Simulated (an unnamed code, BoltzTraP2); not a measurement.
## PtBr2 (invented, rutile type): deformation potentials from strained cells

Aim: how do the band edges of PtBr2 (invented, rutile type) move and split under small strains? The cell was relaxed beforehand at this level; its volume lies 1.6 % over that of the starting entry.

Program: the unnamed code. Level of theory: DFT LDA, scalar-relativistic, plane waves, PAW. Results are calculated unless marked as measured.

## Step 1: Set-up

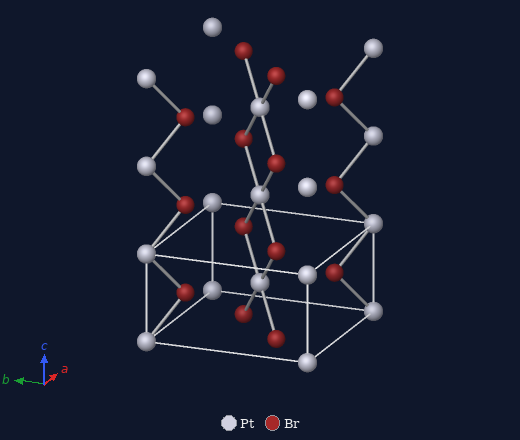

Start, viewed from a free direction; platinum light grey, bromine red. 1×1×3 cells are drawn. Bonds to atoms that aren't drawn are left out. Some periodic images of atoms are drawn too.

## Step 2: Tighter thresholds

The runs that follow take small differences, which need a base closer to rest than an ordinary relaxation gives.

Input file input.yaml:

```yaml
crystal:
  lattice:
    - [6.7576699589, 0.0, 0.0]
    - [0.0, 6.7576699589, 0.0]
    - [0.0, 0.0, 3.5923716618]
  atoms:
    - { symbol: Pt, position: [0.0, 0.0, 0.0] }
    - { symbol: Pt, position: [0.5, 0.5, 0.5] }
    - { symbol: Br, position: [0.3284587722, 0.3284587722, 0.0] }
    - { symbol: Br, position: [0.6715412278, 0.6715412278, 0.0] }
    - { symbol: Br, position: [0.8284587722, 0.1715412278, 0.5] }
    - { symbol: Br, position: [0.1715412278, 0.8284587722, 0.5] }
kpoints:
  mp_grid: { grid: [4, 4, 8] }
hamiltonian:
  xc: lda
scf:
  occupations: { method: fixed }
output:
  forces: true
  stress: true
  eigenvalues: true
relax:
  adjacent_minimum: "off"
  f_tol: 0.001
  max_steps: 60
  cell: { stress_tol: 0.01 }
```

On the command line:

```sh
> dft run input.yaml --threads 4 --pin off --max-ram 9216MiB --backend cpu --events-out ev --progress --plain --runs-dir out
```

Numbers of over 12 decimals in the logs are rounded to 6 here.

The log of the run:

```text
Engine: dft, x86_64-unknown-linux-gnu
Pseudopotentials: kind: paw
Pseudopotential: Pt, paw, valence charge 18, recommended cutoff 420 eV (normal), Pt.paw
Pseudopotential: Br, paw, valence charge 7, recommended cutoff 420 eV (normal), Br.paw
Functional definition: SPW92
  exchange = slater_x
  correlation = pw_c
Crystal: 6 atoms, lattice volume = 164.050 Å³
Basis set: ecut = 420 eV, 3157 PW (Γ)
[...]
cell:  # Å, volume = 164.1118 Å³
    - [6.759102, 0, 0.0]
    - [0.0, 6.759102, 0.0]
    - [0.0, 0.0, 3.592210]
  atoms:
    - { symbol: Pt, position: [0, 0, 0.0] }
    - { symbol: Pt, position: [0.500000, 0.500000, 0.500000] }
    - { symbol: Br, position: [0.328514, 0.328514, 0.0] }
    - { symbol: Br, position: [0.671486, 0.671486, 0.0] }
    - { symbol: Br, position: [0.828514, 0.171486, 0.500000] }
    - { symbol: Br, position: [0.171486, 0.828514, 0.500000] }
[key lines of the parts left out:]
SCF converged after 6 iterations
Free energy (F): -35266.032792 eV
Fermi energy:    6.095450 eV
P = ⅓ Tr σ = -0.0004 GPa (-0.004 kbar)
```

It took 6.4 s on 4 threads of Intel Xeon Platinum 8488C (Sapphire Rapids), shared host; peak memory 0.58 GiB; 24 s of CPU time.

Little changed from the start: no atom moved by 0.005 Å and no cell edge by 0.1 %.

This step gave:

* free energy: -35266.0328 eV
* pressure: -3.54e-4 GPa
* energy per atom: -5877.6721 eV
* volume per atom: 27.35 Å³
* VBM k: 0, 0.25, 0
* CBM k: 0, 0, 0.25
* gap on the ground-state mesh: 0.9450 eV
* direct gap on the ground-state mesh: 1.146 eV

## Step 3: Curvature at the band edges

Central differences along 13 directions give the curvature at each extremum. Two step lengths are used, which the caption names.

Input file input.yaml:

```yaml
crystal:
  lattice:
    - [6.7591016295, 0.0, 0.0]
    - [0.0, 6.7591016295, 0.0]
    - [0.0, 0.0, 3.5922104408]
  atoms:
    - { symbol: Pt, position: [0.0, 0.0, 0.0] }
    - { symbol: Pt, position: [0.5, 0.5, 0.5] }
    - { symbol: Br, position: [0.3285139095, 0.3285139095, 0.0] }
    - { symbol: Br, position: [0.6714860905, 0.6714860905, 0.0] }
    - { symbol: Br, position: [0.8285139095, 0.1714860905, 0.5] }
    - { symbol: Br, position: [0.1714860905, 0.8285139095, 0.5] }
kpoints:
  mp_grid: { grid: [4, 4, 8] }
hamiltonian:
  xc: lda
scf:
  occupations: { method: gaussian, width: 0.01 }
  n_extra_bands: 12
output:
  eigenvalues: true
  eigenstates:
    kpoints:
      - [0.0, 0.0, 0.251409873]
      - [0.008605955, 0.0, 0.251409873]
      - [0.0, 0.008605955, 0.251409873]
      - [0.0, 0.0, 0.255983618]
      - [0.006085329, 0.006085329, 0.251409873]
      - [0.006085329, -0.006085329, 0.251409873]
      - [0.006085329, 0.0, 0.254643999]
      - [0.006085329, 0.0, 0.248175748]
      [... 151 more points cut here ...]
checkpoint:
  read: start.run
  write: ck
  compress: false
  write_wavefunctions: false
  write_every: 100000
```

The log of the run:

```text
[...]
Crystal: 6 atoms, lattice volume = 164.112 Å³
Basis set: ecut = 420 eV, 3157 PW (Γ)
Bands: 44, of which v1, the nominal top of the filled ones, is band 32 counted from 1 (31 counted from 0)
Symmetry: 16 space group operations
[...]
k-points: 30 of 128
[...]
--- Band table (eV; the first three rows and the last of 30) ---
  k-point 0: bands = [... 28 lower, 4.6935, 5.8056, 5.8768, 5.8977, 7.9510, 7.9510, 9.3637, 11.5416, ... 8 higher]
  k-point 1: bands = [... 28 lower, 5.0345, 5.6932, 5.7119, 6.0258, 7.4361, 7.4361, 9.8591, 11.8640, ... 8 higher]
  k-point 2: bands = [... 28 lower, 5.2815, 5.4295, 5.4416, 5.8947, 7.0404, 7.0404, 10.4585, 11.5249, ... 8 higher]
  k-point 29: bands = [... 28 lower, 5.4314, 5.4314, 5.7709, 5.7709, 7.4408, 7.4408, 9.8152, 9.8152, ... 8 higher]
[key lines of the parts left out:]
SCF converged after 3 iterations
Free energy (F): -35266.032792 eV
Fermi energy:    6.567927 eV
```

Elapsed: 8.9 s, on 4 threads; peak memory 0.85 GiB; 35 s of CPU time.

Numbers from this step:

| Quantity | Value |
| --- | --- |
| gap | 0.9189 eV |
| least direct gap at the extrema | 1.15 eV |

Principal masses from central differences at 0.008 and 0.03 1/Å; none where several bands meet, where no mass tensor could be fitted or where the gap at the point is too small for a parabola. Band extrema:

```csv
band,point,k1,k2,k3,valleys in the zone,degeneracy,E - E_VBM (eV),direct gap there (eV),m1 (m_e),m2 (m_e),m3 (m_e),DOS mass of one valley (m_e),conductivity mass (m_e),non-parabolicity (1/eV)
conduction,Γ-Z 0.50,0,0,0.2514,2,2,0.9189,1.15,-,-,-,-,-,-
valence,"(0.06,0.31,0)",0.0634,0.3055,0,8,1,0,1.79,0.484,1.84,28.5,2.94,1.14,-
valence,M,-0.5,-0.5,0,1,2,-0.1743,1.988,-,-,-,-,-,-
```

The refined gap is 0.919 eV, 26 meV under the value on the ground-state mesh, which misses an extremum. Spin–orbit coupling is left out, and with these heavy atoms it can move the edges and change the masses.

## Step 4: Strained cell: uniform, +0.5 %

Uniform scaling of the cell gives the volume potentials and the stiffness against it.

The cell differs from the one that the last finished run ended in (a 6.759 → 6.793 Å, b 6.759 → 6.793 Å, c 3.592 → 3.610 Å).

Input file input.yaml:

```yaml
crystal:
  lattice:
    - [6.7928971376, 0.0, 0.0]
    - [0.0, 6.7928971376, 0.0]
    - [0.0, 0.0, 3.610171493]
  atoms:
    - { symbol: Pt, position: [0.0, 0.0, 0.0] }
    - { symbol: Pt, position: [0.5, 0.5, 0.5] }
    - { symbol: Br, position: [0.3285139095, 0.3285139095, 0.0] }
    - { symbol: Br, position: [0.6714860905, 0.6714860905, 0.0] }
    - { symbol: Br, position: [0.8285139095, 0.1714860905, 0.5] }
    - { symbol: Br, position: [0.1714860905, 0.8285139095, 0.5] }
kpoints:
  mp_grid: { grid: [4, 4, 6] }
hamiltonian:
  xc: lda
scf:
  occupations: { method: gaussian, width: 0.01 }
  n_extra_bands: 9
output:
  forces: true
  stress: true
  eigenvalues: true
  eigenstates:
    kpoints:
      - [0.0, 0.0, -0.251409873]
      - [-0.063367402, -0.305482022, 0.0]
      - [-0.063367402, 0.305482022, 0.0]
      - [-0.305482022, -0.063367402, 0.0]
      - [0.305482022, -0.063367402, 0.0]
  write_potential: true
  volumetric_format: npy
relax:
  adjacent_minimum: "off"
  f_tol: 0.002
  max_steps: 30
```

The log of the run:

```text
[...]
F+E_penalty+E_count = -35266.02767235 eV   max|allowed force component| = 4.944e-4 eV/Å
  atoms:
    - { symbol: Pt, position: [2.7665423567793207e-19, 0, 0.0] }
    - { symbol: Pt, position: [0.5, 0.5, 0.5] }
    - { symbol: Br, position: [0.330153, 0.330153, 0.0] }
    - { symbol: Br, position: [0.669847, 0.669847, 0.0] }
    - { symbol: Br, position: [0.830153, 0.169847, 0.5] }
    - { symbol: Br, position: [0.169847, 0.830153, 0.5] }
[key lines of the parts left out:]
SCF converged after 2 iterations
Free energy (F): -35266.027672 eV
Fermi energy:    6.409136 eV
P = ⅓ Tr σ = -0.4014 GPa (-4.014 kbar)
```

Wall time 6.6 s (4 threads); peak memory 0.59 GiB.

The steps of the relaxation:

| step | energy less that of the first step (eV) | largest force component (eV/Å) |
| --- | --- | --- |
| 1 | 0.0000 | 0.1180 |
| 2 | -0.0048 | 0.0401 |
| 3 | -0.0053 | 0.0005 |
| 4 | -0.0053 | 0.0005 |

The run keeps the 16 symmetry operations that it works with, so distortions that break them were not tested.

The atoms that moved most (Å):

```csv
atom,dx,dy,dz,length
Br4,-0.011,-0.011,0.000,0.016
Br5,0.011,-0.011,0.000,0.016
Br6,-0.011,0.011,0.000,0.016
Br3,0.011,0.011,0.000,0.016
```

Final coordinates:

```xyz
6
Lattice="6.7929 0.0000 0.0000 0.0000 6.7929 0.0000 0.0000 0.0000 3.6102" Properties=species:S:1:pos:R:3 pbc="T T T"
Pt    0.0000    0.0000    0.0000
Pt    3.3964    3.3964    1.8051
Br    2.2427    2.2427    0.0000
Br    4.5502    4.5502    0.0000
Br    5.6391    1.1538    1.8051
Br    1.1538    5.6391    1.8051
```

A gap read on the k-mesh alone can miss the band edges.

From the run's Fermi level; bands 1 to 32 are filled. Levels at the listed points:

```csv
k1,k2,k3,band 30 (eV),band 31 (eV),band 32 (eV),band 33 (eV),band 34 (eV),band 35 (eV)
0,0,-0.2514,-1.171,-1.17,-0.7559,0.4439,0.4439,3.873
-0.0634,-0.3055,0,-0.7858,-0.7265,-0.5216,1.325,1.338,3.066
-0.0634,0.3055,0,-0.7858,-0.7265,-0.5216,1.325,1.338,3.066
-0.3055,-0.0634,0,-0.7858,-0.7265,-0.5216,1.325,1.338,3.066
0.3055,-0.0634,0,-0.7858,-0.7265,-0.5216,1.325,1.338,3.066
```

The pressure is -0.40 GPa.

## Step 5: Strained cell: uniform, -0.5 %

The same strain reversed: the difference of the two runs gives the linear term.

The cell differs from the one that the last finished run ended in (a 6.793 → 6.725 Å, b 6.793 → 6.725 Å, c 3.610 → 3.574 Å).

Edit input.yaml of step 4 so:

```diff
@@ -2,5 +2,5 @@
   lattice:
-    - [6.7928971376, 0.0, 0.0]
-    - [0.0, 6.7928971376, 0.0]
-    - [0.0, 0.0, 3.610171493]
+    - [6.7253061213, 0.0, 0.0]
+    - [0.0, 6.7253061213, 0.0]
+    - [0.0, 0.0, 3.5742493886]
   atoms:
```

The log of the run:

```text
[...]
Crystal: 6 atoms, lattice volume = 161.662 Å³
Basis set: ecut = 420 eV, 3139 PW (Γ)
Bands: 41, of which v1, the nominal top of the filled ones, is band 32 counted from 1 (31 counted from 0)
Symmetry: 16 space group operations
[...]
k-points: 24 of 96
[...]
F+E_penalty+E_count = -35266.02749591 eV   max|allowed force component| = 4.786e-4 eV/Å
  atoms:
    - { symbol: Pt, position: [-1.7195980323559216e-19, 0, 0.0] }
    - { symbol: Pt, position: [0.5, 0.5, 0.5] }
    - { symbol: Br, position: [0.326802, 0.326802, 0.0] }
    - { symbol: Br, position: [0.673198, 0.673198, 0.0] }
    - { symbol: Br, position: [0.826802, 0.173198, 0.5] }
    - { symbol: Br, position: [0.173198, 0.826802, 0.5] }
[key lines of the parts left out:]
SCF converged after 5 iterations
Free energy (F): -35266.027496 eV
Fermi energy:    6.843474 eV
P = ⅓ Tr σ = 0.4296 GPa (4.296 kbar)
```

The job ended after 5.5 s (4 threads; peak memory 0.58 GiB).

The steps of the relaxation:

```
step  energy less that of the first step (eV)  largest force component (eV/Å)
   1                                   0.0000                          0.1266
   2                                  -0.0054                          0.0294
   3                                  -0.0057                          0.0005
```

The run keeps the 16 symmetry operations that it works with, so distortions that break them were not tested.

The atoms that moved most (Å):

```
atom      dx      dy     dz  length
 Br3  -0.012  -0.012  0.000   0.016
 Br5  -0.012   0.012  0.000   0.016
 Br6   0.012  -0.012  0.000   0.016
 Br4   0.012   0.012  0.000   0.016
```

Final coordinates:

```cif
data_structure
_symmetry_space_group_name_H-M 'P 1'
_symmetry_Int_Tables_number 1
_cell_length_a 6.7253
_cell_length_b 6.7253
_cell_length_c 3.5742
_cell_angle_alpha 90.000
_cell_angle_beta 90.000
_cell_angle_gamma 90.000
_cell_volume 161.66
loop_
_atom_site_label
_atom_site_type_symbol
_atom_site_fract_x
_atom_site_fract_y
_atom_site_fract_z
_atom_site_occupancy
Pt1 Pt 0.00000 0.00000 0.00000 1
Pt2 Pt 0.50000 0.50000 0.50000 1
Br3 Br 0.32680 0.32680 0.00000 1
Br4 Br 0.67320 0.67320 0.00000 1
Br5 Br 0.82680 0.17320 0.50000 1
Br6 Br 0.17320 0.82680 0.50000 1
```

From the run's Fermi level; bands 1 to 32 are filled. Levels at the listed points:

| k1 | k2 | k3 | band 30 (eV) | band 31 (eV) | band 32 (eV) | band 33 (eV) | band 34 (eV) | band 35 (eV) |
| --- | --- | --- | --- | --- | --- | --- | --- | --- |
| 0 | 0 | -0.2514 | -1.229 | -1.19 | -0.7091 | 0.386 | 0.386 | 3.783 |
| -0.0634 | -0.3055 | 0 | -0.8612 | -0.8049 | -0.4805 | 1.247 | 1.264 | 3.045 |
| -0.0634 | 0.3055 | 0 | -0.8612 | -0.8049 | -0.4805 | 1.247 | 1.264 | 3.045 |
| -0.3055 | -0.0634 | 0 | -0.8612 | -0.8049 | -0.4805 | 1.247 | 1.264 | 3.045 |
| 0.3055 | -0.0634 | 0 | -0.8612 | -0.8049 | -0.4805 | 1.247 | 1.264 | 3.045 |

The pressure is 0.43 GPa.

First to last step the energy falls by 0.006 eV; the largest move, 0.016 Å, is that of Br3 and 3 other atoms alike.

## Step 6: Strained cell: along x, +0.5 %

A stretch along x gives the potentials and stresses for that axis.

The cell differs from the one that the last finished run ended in (a 6.725 → 6.793 Å, b 6.725 → 6.759 Å, c 3.574 → 3.592 Å).

Edit input.yaml of step 5 so:

```diff
@@ -2,5 +2,5 @@
   lattice:
-    - [6.7253061213, 0.0, 0.0]
-    - [0.0, 6.7253061213, 0.0]
-    - [0.0, 0.0, 3.5742493886]
+    - [6.7928971376, 0.0, 0.0]
+    - [0.0, 6.7591016295, 0.0]
+    - [0.0, 0.0, 3.5922104408]
   atoms:
```

The log of the run:

```text
[...]
Crystal: 6 atoms, lattice volume = 164.932 Å³
Basis set: ecut = 420 eV, 3177 PW (Γ)
Bands: 41, of which v1, the nominal top of the filled ones, is band 32 counted from 1 (31 counted from 0)
Symmetry: 8 space group operations
[...]
k-points: 36 of 96
[...]
--- Relaxed structure (5 steps of the walk, 5 accepted, 0 SCFs on fresh bases) ---
  F+E_penalty+E_count = -35266.03054504 eV   max|allowed force component| = 1.510e-4 eV/Å
  atoms:
    - { symbol: Pt, position: [0, 0, 0.0] }
    - { symbol: Pt, position: [0.5, 0.5, 0.5] }
    - { symbol: Br, position: [0.329770, 0.328194, 0.0] }
    - { symbol: Br, position: [0.670230, 0.671806, 0.0] }
    - { symbol: Br, position: [0.829770, 0.171806, 0.5] }
    - { symbol: Br, position: [0.170230, 0.828194, 0.5] }
[key lines of the parts left out:]
SCF converged after 6 iterations
Free energy (F): -35266.030545 eV
Fermi energy:    6.551677 eV
P = ⅓ Tr σ = -0.0755 GPa (-0.755 kbar)
```

It took 12 s on 4 threads; peak memory 0.62 GiB; 46 s of CPU time.

The steps of the relaxation:

```
step  energy less that of the first step (eV)  largest force component (eV/Å)
   1                                   0.0000                          0.0354
   2                                  -0.0004                          0.0109
   3                                  -0.0004                          0.0008
   4                                  -0.0005                          0.0009
   5                                  -0.0005                          0.0002
```

The run keeps the 8 symmetry operations that it works with, so distortions that break them were not tested.

Final coordinates:

```xyz
6
Lattice="6.7929 0.0000 0.0000 0.0000 6.7591 0.0000 0.0000 0.0000 3.5922" Properties=species:S:1:pos:R:3 pbc="T T T"
Pt    0.0000    0.0000    0.0000
Pt    3.3964    3.3796    1.7961
Br    2.2401    2.2183    0.0000
Br    4.5528    4.5408    0.0000
Br    5.6365    1.1613    1.7961
Br    1.1564    5.5978    1.7961
```

From the run's Fermi level; bands 1 to 32 are filled. Levels at the listed points:

| k1 | k2 | k3 | band 30 (eV) | band 31 (eV) | band 32 (eV) | band 33 (eV) | band 34 (eV) | band 35 (eV) |
| --- | --- | --- | --- | --- | --- | --- | --- | --- |
| 0 | 0 | -0.2514 | -1.19 | -1.174 | -0.7416 | 0.4283 | 0.429 | 3.853 |
| -0.0634 | -0.3055 | 0 | -0.808 | -0.7473 | -0.5166 | 1.302 | 1.316 | 3.067 |
| -0.0634 | 0.3055 | 0 | -0.808 | -0.7473 | -0.5166 | 1.302 | 1.316 | 3.067 |
| -0.3055 | -0.0634 | 0 | -0.809 | -0.7487 | -0.5178 | 1.302 | 1.317 | 3.064 |
| 0.3055 | -0.0634 | 0 | -0.809 | -0.7487 | -0.5178 | 1.302 | 1.317 | 3.064 |

First to last step the energy falls by 0.000 eV; the largest move, 0.009 Å, is that of Br5 and 3 other atoms alike.

## Step 7: Strained cell: along x, -0.5 %

The same strain reversed: the difference of the two runs gives the linear term.

The cell differs from the one that the last finished run ended in (a 6.793 → 6.725 Å).

Edit input.yaml of step 6 so:

```diff
@@ -2,3 +2,3 @@
   lattice:
-    - [6.7928971376, 0.0, 0.0]
+    - [6.7253061213, 0.0, 0.0]
     - [0.0, 6.7591016295, 0.0]
```

The log of the run:

```text
[...]
Crystal: 6 atoms, lattice volume = 163.291 Å³
Basis set: ecut = 420 eV, 3141 PW (Γ)
Bands: 41, of which v1, the nominal top of the filled ones, is band 32 counted from 1 (31 counted from 0)
Symmetry: 8 space group operations
[...]
k-points: 36 of 96
[...]
F+E_penalty+E_count = -35266.03060328 eV   max|allowed force component| = 4.412e-5 eV/Å
  atoms:
    - { symbol: Pt, position: [0, 0, 0.0] }
    - { symbol: Pt, position: [0.5, 0.5, 0.500000] }
    - { symbol: Br, position: [0.327159, 0.328873, 0.0] }
    - { symbol: Br, position: [0.672841, 0.671127, 0.0] }
    - { symbol: Br, position: [0.827159, 0.171127, 0.500000] }
    - { symbol: Br, position: [0.172841, 0.828873, 0.500000] }
[key lines of the parts left out:]
SCF converged after 6 iterations
Free energy (F): -35266.030603 eV
Fermi energy:    6.696701 eV
P = ⅓ Tr σ = 0.0843 GPa (0.843 kbar)
```

It took 12 s on 4 threads; peak memory 0.64 GiB.

The steps of the relaxation:

| step | energy less that of the first step (eV) | largest force component (eV/Å) |
| --- | --- | --- |
| 1 | 0.0000 | 0.0371 |
| 2 | -0.0005 | 0.0106 |
| 3 | -0.0005 | 0.0009 |
| 4 | -0.0005 | 0.0010 |
| 5 | -0.0005 | 0.0000 |

Forces are held to the 8 operations that the run works with; a distortion that breaks them can't arise in this run.

The relaxed structure:

```cif
data_structure
_symmetry_space_group_name_H-M 'P 1'
_symmetry_Int_Tables_number 1
_cell_length_a 6.7253
_cell_length_b 6.7591
_cell_length_c 3.5922
_cell_angle_alpha 90.000
_cell_angle_beta 90.000
_cell_angle_gamma 90.000
_cell_volume 163.29
loop_
_atom_site_label
_atom_site_type_symbol
_atom_site_fract_x
_atom_site_fract_y
_atom_site_fract_z
_atom_site_occupancy
Pt1 Pt 0.00000 0.00000 0.00000 1
Pt2 Pt 0.50000 0.50000 0.50000 1
Br3 Br 0.32716 0.32887 0.00000 1
Br4 Br 0.67284 0.67113 0.00000 1
Br5 Br 0.82716 0.17113 0.50000 1
Br6 Br 0.17284 0.82887 0.50000 1
```

From the run's Fermi level; bands 1 to 32 are filled. Levels at the listed points:

```
     k1       k2       k3  band 30 (eV)  band 31 (eV)  band 32 (eV)  band 33 (eV)  band 34 (eV)  band 35 (eV)
      0        0  -0.2514         -1.21        -1.183       -0.7252         0.403        0.4038         3.809
-0.0634  -0.3055        0       -0.8369       -0.7818       -0.4874         1.272         1.289         3.047
-0.0634   0.3055        0       -0.8369       -0.7818       -0.4874         1.272         1.289         3.047
-0.3055  -0.0634        0       -0.8359       -0.7799       -0.4866         1.272         1.288          3.05
 0.3055  -0.0634        0       -0.8359       -0.7799       -0.4866         1.272         1.288          3.05
```

(Part 1 of 2 ends here.)

[Launcher and loader lines and one remark on files are left out of these logs.]

[Logs are printed without paths, hosts, clocks, repeated set-up lines and the standing remarks that a program may print on its own settings, such as how far it seeks lower states.]

[Hosts, paths, dates, database ids (printed as entryN), source tags and the programs' standing remarks are cut or masked in the printed files.]
